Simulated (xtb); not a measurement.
**GaNH$_{2}$F: frequency calculation**

- system: GaNH$_{2}$F, multiplicity 2
- method: GFN1-xTB, ALPB solvent benzene (xtb 6.7.1)

The geometry was optimised with GFN1-xTB/ALPB(benzene).

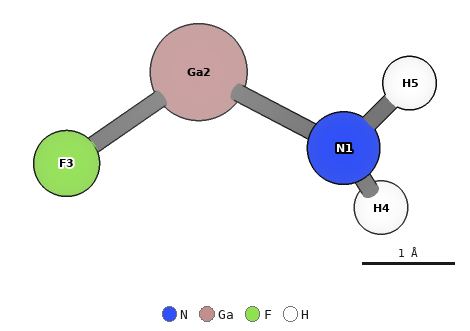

Fig. 1: The input geometry (ball-and-stick view, seen at a tilt; atoms are numbered from 1 in the order of the input). Sticks mark near contacts.

### The input (start.xyz)
```
5
FGaH2N
N     -0.21615     0.48758    -0.59886
Ga     0.30713    -0.32977     1.18889
F      1.45363    -1.71335     0.68569
H     -1.12553     0.08079    -0.81455
H     -0.41908     1.47476    -0.46116
```

### File input.inp
```
$thermo
   temp=50.0,100.0,200.0,300.0,400.0,500.0
   sthr=1
$end
```

Command:
```bash
xtb start.xyz --gfn1 --input input.inp --hess -u 1 --alpb benzene > out.txt 2> xtb.err
```

### What the program printed
```
* xtb version 6.7.1
   ID    Z sym.   atoms
    1    7 N      1
    2   31 Ga     2
    3    9 F      3
    4    1 H      4, 5

           -------------------------------------------------
          |                Calculation Setup                |
           -------------------------------------------------

          program call               : xtb start.xyz --gfn1 --input input.inp --hess -u 1 --alpb benzene
          coordinate file            : start.xyz
          omp threads                :                     1

########################################################################
[WARNING] Please study the warnings concerning your input carefully
-1- prog_main_parseArguments: The use of '--gfn1' is discouraged, please use '--gfn 1' next time
########################################################################

           -------------------------------------------------
          |                 G F N 1 - x T B                 |
           -------------------------------------------------

      * Hamiltonian:
        H0-scaling (s, p, d)           1.850000    2.250000    2.000000
        zeta-weighting                 0.000000
      * Dispersion:
        s8                             2.400000
        a1                             0.630000
        a2                             5.000000
        s9                             0.000000
      * Repulsion:
        kExp                           1.500000
        rExp                           1.000000
      * Coulomb:
        alpha                          2.000000
        third order                    atomic
        anisotropic                    false
      * Halogen bond correction:
        rad-scale                      1.300000
        damping                        0.440000

      * Solvation model:               ALPB
        Solvent                        benzene
        Parameter file                 internal GFN1-xTB/ALPB
        Dielectric constant                7.0000E+00
        Reference state                gsolv [1 M gas/solution]
        Free energy shift                  5.0562E-03 Eh       3.1728E+00 kcal/mol
        Temperature                        2.9815E+02 K
        Density                            8.6700E-01 kg/L
        Solvent mass                       7.8110E+01 g/mol
        Interaction kernel             P16
        Born radius scaling (c1)           1.7593E+00
        Born radii integrator          GBOBC
        Born offset                        0.0000E+00 a0       0.0000E+00 AA
        H-bond correction              false
        Ion screening                  false
        Surface tension                    1.0000E-05 Eh       1.5569E+01 dyn/cm
        Grid points                               230 per atom

          ...................................................
          :                      SETUP                      :
          :.................................................:
          :  # basis functions                  22          :
          :  # atomic orbitals                  21          :
          :  # shells                           11          :
          :  # electrons                        17          :
          :  # halogen bonds                     0          :
          :  max. iterations                   250          :
          :  Hamiltonian                  GFN1-xTB          :
          :  restarted?                      false          :
          :  GBSA solvation                   true          :
          :  PC potential                    false          :
          :  electronic temp.          300.0000000     K    :
          :  accuracy                    1.0000000          :
          :  -> integral cutoff          0.2500000E+02      :
          :  -> integral neglect         0.1000000E-07      :
          :  -> SCF convergence          0.1000000E-05 Eh   :
          :  -> wf. convergence          0.2000000E-04 e    :
          :  Broyden damping             0.4000000          :
          :  net charge                          0          :
          :  unpaired electrons                  1          :
          ...................................................

 iter      E             dE          RMSdq      gap      omega  full diag
   1    -10.7628344 -0.107628E+02  0.455E+00    4.84       0.0  T
   2    -10.7893473 -0.265130E-01  0.344E+00    5.66       1.0  T
   3    -10.7927294 -0.338211E-02  0.168E+00    5.38       1.0  T
   4    -10.7933022 -0.572712E-03  0.168E-01    5.48       1.0  T
   5    -10.7933883 -0.861156E-04  0.402E-02    5.46       1.1  T
   6    -10.7933980 -0.968439E-05  0.109E-02    5.46       4.1  T
   7    -10.7933988 -0.821703E-06  0.604E-04    5.46      74.0  T
   8    -10.7933988 -0.126889E-08  0.168E-04    5.46     265.7  T
   9    -10.7933988 -0.576605E-11  0.187E-06    5.46   23910.2  T

   *** convergence criteria satisfied after 9 iterations ***

         #    Occupation            Energy/Eh            Energy/eV
      -------------------------------------------------------------
         1        2.0000           -0.7556757             -20.5630
       ...           ...                  ...                  ...
         3        2.0000           -0.5358171             -14.5803
         4        2.0000           -0.5248794             -14.2827
         5        2.0000           -0.4751016             -12.9282
         6        2.0000           -0.4692243             -12.7682
         7        2.0000           -0.4582365             -12.4692
         8        2.0000           -0.4396600             -11.9638
         9        1.0000           -0.3665807              -9.9752 (HOMO)
        10                         -0.1658730              -4.5136 (LUMO)
        11                         -0.1238941              -3.3713
        12                         -0.1108843              -3.0173
        13                         -0.0878177              -2.3896
        14                         -0.0664833              -1.8091
       ...                                ...                  ...
        21                          0.5466479              14.8750
      -------------------------------------------------------------
                  HL-Gap            0.2007078 Eh            5.4615 eV
             Fermi-level           -0.3346736 Eh           -9.1069 eV

 SCC (total)                   0 d,  0 h,  0 min,  0.004 sec
 SCC setup                      ...        0 min,  0.000 sec (  4.773%)
 Dispersion                     ...        0 min,  0.000 sec (  0.605%)
 classical contributions        ...        0 min,  0.000 sec (  0.202%)
 integral evaluation            ...        0 min,  0.001 sec ( 23.560%)
 iterations                     ...        0 min,  0.001 sec ( 32.765%)
 molecular gradient             ...        0 min,  0.001 sec ( 35.709%)
 printout                       ...        0 min,  0.000 sec (  1.911%)

         :::::::::::::::::::::::::::::::::::::::::::::::::::::
         ::                     SUMMARY                     ::
         :::::::::::::::::::::::::::::::::::::::::::::::::::::
         :: total energy             -10.756292036085 Eh    ::
         :: total w/o Gsasa/hb       -10.753336173168 Eh    ::
         :: gradient norm              0.000045931207 Eh/a0 ::
         :: HOMO-LUMO gap              5.461535868327 eV    ::
         ::.................................................::
         :: SCC energy               -10.793398781511 Eh    ::
         :: -> electrostatic           0.058072953750 Eh    ::
         :: -> Gsolv                  -0.010916211087 Eh    ::
         ::    -> Gelec               -0.007960348170 Eh    ::
         ::    -> Gsasa               -0.008012021094 Eh    ::
         ::    -> Ghb                  0.000000000000 Eh    ::
         ::    -> Gshift               0.005056158178 Eh    ::
         :: repulsion energy           0.037959904808 Eh    ::
         :: dispersion energy         -0.000853159383 Eh    ::
         :: halogen bond corr.         0.000000000000 Eh    ::
         :: add. restraining           0.000000000000 Eh    ::
         :: total charge              -0.000000000000 e     ::
         :::::::::::::::::::::::::::::::::::::::::::::::::::::

           -------------------------------------------------
          |                Numerical Hessian                |
           -------------------------------------------------
step length          :   0.00500
SCC accuracy         :   0.30000
Hessian scale factor :   1.00000
frozen atoms in %    :   0.00000    0
RMS gradient         :   0.00005
estimated CPU  time      0.00 min

writing file <hessian>.

 projected vibrational frequencies (cm⁻¹)
eigval :       -0.00    -0.00    -0.00     0.00     0.00     0.00
eigval :      104.51   152.45   367.77   380.01   562.94   666.59
eigval :     1497.19  3342.19  3403.26
           -------------------------------------------------
          |                Property Printout                |
           -------------------------------------------------

    * Orbital Energies and Occupations

         #    Occupation            Energy/Eh            Energy/eV
      -------------------------------------------------------------
         1        2.0000           -0.7556757             -20.5630
         2        2.0000           -0.7335016             -19.9596
         3        2.0000           -0.5358171             -14.5803
         4        2.0000           -0.5248794             -14.2827
         5        2.0000           -0.4751016             -12.9282
         6        2.0000           -0.4692242             -12.7682
         7        2.0000           -0.4582365             -12.4692
         8        2.0000           -0.4396600             -11.9638
         9        1.0000           -0.3665807              -9.9752 (HOMO)
        10                         -0.1658730              -4.5136 (LUMO)
        11                         -0.1238941              -3.3713
        12                         -0.1108843              -3.0173
        13                         -0.0878177              -2.3896
        14                         -0.0664833              -1.8091
        15                         -0.0639062              -1.7390
        16                         -0.0113918              -0.3100
        17                          0.0459900               1.2515
        18                          0.0883188               2.4033
        19                          0.2954989               8.0409
        20                          0.3559891               9.6870
        21                          0.5466479              14.8750
      -------------------------------------------------------------
                  HL-Gap            0.2007078 Eh            5.4615 eV
             Fermi-level           -0.3346736 Eh           -9.1069 eV

  Mulliken/CM5 charges         n(s)   n(p)   n(d)
     1N    -0.46023 -0.86490   1.533  3.927  0.000
     2Ga    0.46014  0.50497   1.635  0.693  0.212
     3F    -0.41237 -0.42264   1.817  5.595  0.000
     4H     0.20878  0.39375   0.791  0.000  0.000
     5H     0.20367  0.38882   0.796  0.000  0.000

Wiberg/Mayer (AO) data.
largest (>0.10) Wiberg bond orders for each atom

 ---------------------------------------------------------------------------
     #   Z sym  total        # sym  WBO       # sym  WBO       # sym  WBO
 ---------------------------------------------------------------------------
     1   7 N    2.931 --     2 Ga   0.952     5 H    0.939     4 H    0.931
                             3 F    0.109
     2  31 Ga   1.932 --     1 N    0.952     3 F    0.921
     3   9 F    1.033 --     2 Ga   0.921     1 N    0.109
     4   1 H    0.966 --     1 N    0.931
     5   1 H    0.969 --     1 N    0.939
 ---------------------------------------------------------------------------

Topologies differ in total number of bonds
Writing topology from bond orders to xtbtopo.mol

 dipole moment from electron density (au)
     X       Y       Z
  -1.7891   1.5454   0.7778  total (Debye):    6.326
Molecule has no symmetry elements
It seems to be the C1 point group

           -------------------------------------------------
          |               Frequency Printout                |
           -------------------------------------------------
 projected vibrational frequencies (cm⁻¹)
eigval :       -0.00    -0.00    -0.00     0.00     0.00     0.00
eigval :      104.51   152.45   367.77   380.01   562.94   666.59
eigval :     1497.19  3342.19  3403.26
 reduced masses (amu)
   1: 26.17   2: 36.45   3: 47.69   4: 53.89   5: 40.03   6: 18.80   7:  4.38   8: 22.23
   9: 26.01  10: 26.80  11:  2.11  12:  4.02  13:  2.01  14:  1.62  15:  2.02
 IR intensities (km·mol⁻¹)
   1:  6.46   2: 21.54   3:  4.12   4:  0.92   5: 10.27   6:  4.30   7: 83.66   8: 15.51
   9: 71.00  10: 82.82  11: 41.89  12:375.06  13:110.15  14:  5.82  15:  6.11
 Raman intensities (Ä⁴*amu⁻¹)
   1:  0.00   2:  0.00   3:  0.00   4:  0.00   5:  0.00   6:  0.00   7:  0.00   8:  0.00
   9:  0.00  10:  0.00  11:  0.00  12:  0.00  13:  0.00  14:  0.00  15:  0.00
 output can be read by thermo (or use thermo option).
 writing <g98.out> molden fake output.
 recommended (thermochemical) frequency scaling factor: 1.0
           -------------------------------------------------
          |             Thermodynamic Functions             |
           -------------------------------------------------

c1  symmetry found (for desy threshold:  0.10E+00) used in thermo

          ...................................................
          :                      SETUP                      :
          :.................................................:
          :  # frequencies                           9      :
          :  # imaginary freq.                       0      :
          :  linear?                             false      :
          :  only rotor calc.                    false      :
          :  symmetry                               c1      :
          :  rotational number                       1      :
          :  scaling factor                  1.0000000      :
          :  rotor cutoff                    1.0000000 cm⁻¹ :
          :  imag. cutoff                  -20.0000000 cm⁻¹ :
          :.................................................:

    mode    ω/cm⁻¹     T·S(HO)/kcal·mol⁻¹    T·S(FR)/kcal·mol⁻¹   T·S(vib)
   ------------------------------------------------------------------------
       1    104.51    -2.19122 (100.00%)    -1.66145 (  0.00%)    -2.19122
       2    152.45    -1.82021 (100.00%)    -1.47416 (  0.00%)    -1.82021
   ------------------------------------------------------------------------

   temp. (K)  partition function   enthalpy   heat capacity  entropy
                                   cal/mol     cal/K/mol   cal/K/mol   J/K/mol
  50.00  VIB   1.07                   21.074      1.481      0.547
         ROT  0.314E+04              149.044      2.981     18.985
         INT  0.335E+04              170.119      4.462     19.532
         TR   0.712E+26              248.407      4.968     30.971
         TOT                         418.5264     9.4299    50.5033   211.3057

   temp. (K)  partition function   enthalpy   heat capacity  entropy
                                   cal/mol     cal/K/mol   cal/K/mol   J/K/mol
 100.00  VIB   1.46                  150.690      3.591      2.261
         ROT  0.889E+04              298.089      2.981     21.051
         INT  0.130E+05              448.779      6.571     23.312
         TR   0.201E+27              496.815      4.968     34.413
         TOT                         945.5939    11.5396    57.7250   241.5216

   temp. (K)  partition function   enthalpy   heat capacity  entropy
                                   cal/mol     cal/K/mol   cal/K/mol   J/K/mol
 200.00  VIB   3.36                  685.501      6.920      5.834
         ROT  0.252E+05              596.178      2.981     23.117
         INT  0.844E+05             1281.679      9.901     28.951
         TR   0.570E+27              993.630      4.968     37.855
         TOT                        2275.3094    14.8694    66.8062   279.5171

   temp. (K)  partition function   enthalpy   heat capacity  entropy
                                   cal/mol     cal/K/mol   cal/K/mol   J/K/mol
 300.00  VIB   7.88                 1491.224      9.008      9.072
         ROT  0.462E+05              894.267      2.981     24.326
         INT  0.364E+06             2385.491     11.989     33.398
         TR   0.105E+28             1490.445      4.968     39.869
         TOT                        3875.9364    16.9574    73.2666   306.5475

   temp. (K)  partition function   enthalpy   heat capacity  entropy
                                   cal/mol     cal/K/mol   cal/K/mol   J/K/mol
 400.00  VIB   17.6                 2460.381     10.283     11.851
         ROT  0.711E+05             1192.356      2.981     25.183
         INT  0.125E+07             3652.737     13.263     37.035
         TR   0.161E+28             1987.260      4.968     41.297
         TOT                        5639.9970    18.2316    78.3320   327.7412

   temp. (K)  partition function   enthalpy   heat capacity  entropy
                                   cal/mol     cal/K/mol   cal/K/mol   J/K/mol
 500.00  VIB   37.0                 3534.517     11.153     14.245
         ROT  0.994E+05             1490.445      2.981     25.848
         INT  0.368E+07             5024.962     14.134     40.093
         TR   0.225E+28             2484.075      4.968     42.405
         TOT                        7509.0366    19.1021    82.4985   345.1738

       T/K    H(0)-H(T)+PV         H(T)/Eh          T*S/Eh         G(T)/Eh
   ------------------------------------------------------------------------
     50.00    0.666964E-03    0.245351E-01    0.402410E-02    0.205110E-01
    100.00    0.150690E-02    0.253751E-01    0.919907E-02    0.161760E-01
    200.00    0.362594E-02    0.274941E-01    0.212925E-01    0.620162E-02
    300.00    0.617670E-02    0.300449E-01    0.350273E-01   -0.498246E-02
    400.00    0.898791E-02    0.328561E-01    0.499320E-01   -0.170759E-01
    500.00    0.119664E-01    0.358346E-01    0.657349E-01   -0.299003E-01 (used)
   ------------------------------------------------------------------------

         :::::::::::::::::::::::::::::::::::::::::::::::::::::
         ::                  THERMODYNAMIC                  ::
         :::::::::::::::::::::::::::::::::::::::::::::::::::::
         :: total free energy         -10.786192331619 Eh   ::
         ::.................................................::
         :: total energy              -10.756292036119 Eh   ::
         :: zero point energy           0.023868170937 Eh   ::
         :: G(RRHO) w/o ZPVE           -0.053768466437 Eh   ::
         :: G(RRHO) contrib.           -0.029900295500 Eh   ::
         :::::::::::::::::::::::::::::::::::::::::::::::::::::

           -------------------------------------------------
          | TOTAL ENERGY              -10.756292036119 Eh   |
          | TOTAL ENTHALPY            -10.720457453685 Eh   |
          | TOTAL FREE ENERGY         -10.786192331619 Eh   |
          | GRADIENT NORM               0.000045938364 Eh/α |
          | HOMO-LUMO GAP               5.461535987889 eV   |
           -------------------------------------------------

------------------------------------------------------------------------
------------------------------------------------------------------------
 total:
 *  cpu-time:     0 d,  0 h,  0 min,  0.102 sec
 * ratio c/w:     0.973 speedup
 SCF:
 *  cpu-time:     0 d,  0 h,  0 min,  0.004 sec
 * ratio c/w:     1.000 speedup
 analytical hessian:
 *  cpu-time:     0 d,  0 h,  0 min,  0.090 sec
 * ratio c/w:     0.970 speedup
```

### Standard error
```
normal termination of xtb
```

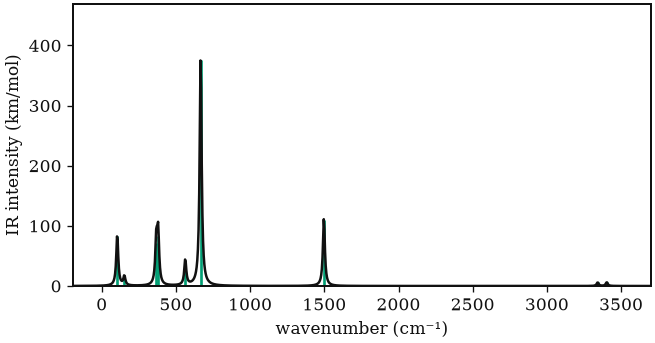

Fig. 2: Harmonic infrared spectrum, unscaled: sticks (degenerate modes added up, dark ones marked on the axis) with a Lorentzian envelope of 16 cm⁻¹ full width, scaled to the tallest stick. 9 modes from 105 to 3403 cm⁻¹, none imaginary. The strongest line is at 667 cm⁻¹ (375 km/mol). All modes, in cm⁻¹ (km/mol): 105 (84), 152 (15.5), 368 (71), 380 (83), 563 (42), 667 (375), 1497 (110), 3342 (5.8), 3403 (6.1).

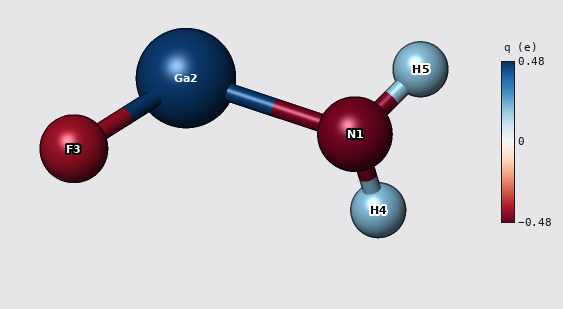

Fig. 3: Mulliken charges, as the colour of each atom (ball-and-stick view, seen at a tilt; atoms are numbered from 1 in the order of the input). By element: N −0.46, Ga +0.46, F −0.41 and H +0.20 to +0.21 e.

### Key numbers

| quantity | value |
| --- | --- |
| outcome | converged |
| electrons treated | 17 |
| total energy | −10.756292 hartree |
| dispersion energy | −0.000853 hartree |
| solvation energy | −0.010916 hartree |
| basis functions | 22 |
| zero-point energy | 0.023868 hartree |
| dipole moment | 6.33 D |
| wavenumbers, lowest and highest | 105 and 3403 cm⁻¹ |
| hardware | 1 thread of AMD EPYC (Zen 3), 16 GiB of memory available, shared host |
| peak memory | 0.071 GiB |
